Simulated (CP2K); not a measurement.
# C 1s spectrum of acrylamide

The C K edge of one free molecule of acrylamide (C₃H₅NO), computed by linear-response time-dependent DFT in CP2K (PBE with 45 % exact exchange, aug-cc-pVDZ basis) at a relaxed geometry; the core level is corrected by the GW2X method. Each line is drawn as a Gaussian of 0.4 eV full width. Dashed lines mark the ionisation thresholds.

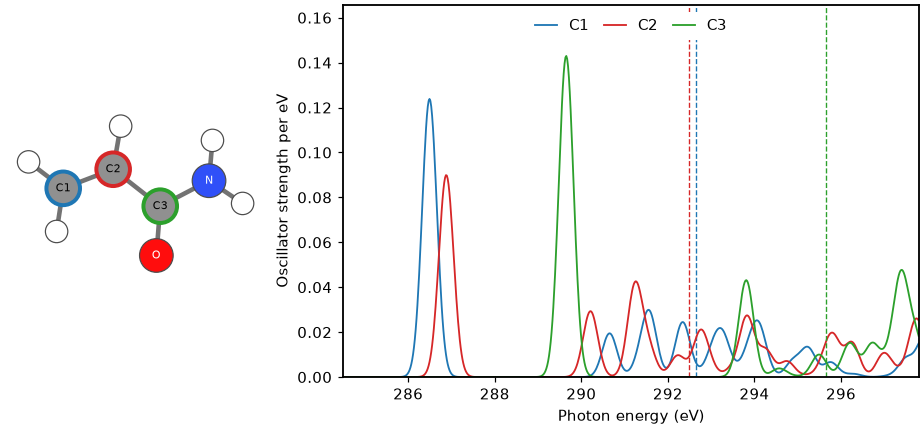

The first maxima lie at 286.5 eV for C1 (bonded to C and two H), 286.9 eV for C2 (bonded to two C and H) and 289.7 eV for C3 (bonded to C, N and O). The level of C3 is the deepest: its ionisation energy, 295.6 eV, exceeds that of C2 by 3.1 eV. C 1s lines computed in this way lie anywhere from about right to 2.5 eV too high, depending on the molecule; vibrations are left out. Above the threshold the continuum is cut into single lines by the finite basis, so their positions mean little.

Measured cost: 47 s on 2 threads of Arm Neoverse N1, shared host (CP2K, core-level spectrum, PBEh(45%), all-electron, C3H5NO, 10 atoms, basis aug-cc-pVDZ).
